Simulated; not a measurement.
**A small benchmark: atomisation enthalpy at 298 K**

6 molecules, all hydrocarbons; the atomisation enthalpy at 298 K in kJ/mol, computed less measured. Shapes, held fixed at every level: PBE0-D4/def2-TZVP. Flexible molecules stand in one conformer, not always the lowest. Thermal terms are harmonic and unscaled (PBE0-D4/def2-TZVP); the spin-orbit lowering of the free atoms is taken from their spectra. Programs: an electronic-structure code. Measured values: Active Thermochemical Tables, CRC Handbook of Chemistry and Physics.

Levels: A = PBE-D4/def2-TZVPP; B = B3LYP-D4/def2-TZVPP; C = MP2/def2-TZVPP.

```csv
molecule,from tabulated heats,A,B,C
CH4 (methane),1663,+1,+6,-42
C4H6 (cyclobutene),4019,+106,-10,-42
C4H8 (cyclobutane),4584,+92,-5,-57
"C5H8 (1,2-pentadiene)",5188,+136,+11,-62
C6H10 (SMILES CC1CC=CC1),6467,+156,-1,-56
"C6H10 (1,5-hexadiene)",6397,+144,+2,-76
```

Which level does best on this set, which worst, and which err to one side?


```tsv
level	kind	mean error	mean absolute error	worst case
PBE-D4/def2-TZVPP	GGA	+105.8	105.8	C6H10 (SMILES CC1CC=CC1)
B3LYP-D4/def2-TZVPP	global hybrid	+0.5	5.8	C5H8
MP2/def2-TZVPP	perturbation theory	-55.8	55.8	C6H10 (1,5-hexadiene)
```

On this set B3LYP-D4/def2-TZVPP has the smallest mean absolute error and PBE-D4/def2-TZVPP the largest. PBE-D4/def2-TZVPP is too high in 6 of 6; MP2/def2-TZVPP is too low in 6 of 6. Heats of the atoms come from ATcT where it has them. The tabulated value of C6H10 (SMILES CC1CC=CC1) is in doubt (older tables, estimates, or at odds with other calculations) and kept here. Over the 5 molecules whose values aren't doubted the mean absolute errors are A 95.8; B 6.8; C 55.8. For PBE-D4/def2-TZVPP the error tends to grow with the atomisation enthalpy. Correlated wave functions converge slowly with the basis. The set is small.

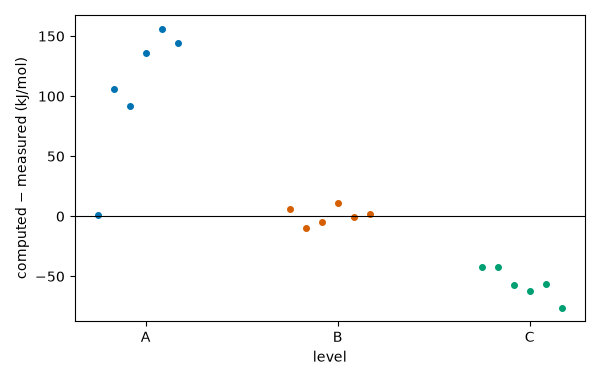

Errors of each level, one point a molecule.

Run times: 24 timed runs behind this (inputs of 5 to 16 atoms) took 0.3 s to 2.8 min of wall time each (median 3.6 s), on 2 to 4 threads of AMD EPYC 7R13 or Arm Neoverse V2 (where recorded), plus one NVIDIA H100 GPU for 8 of the runs. Some hosts and some GPUs were shared with other jobs. The program was a development build.
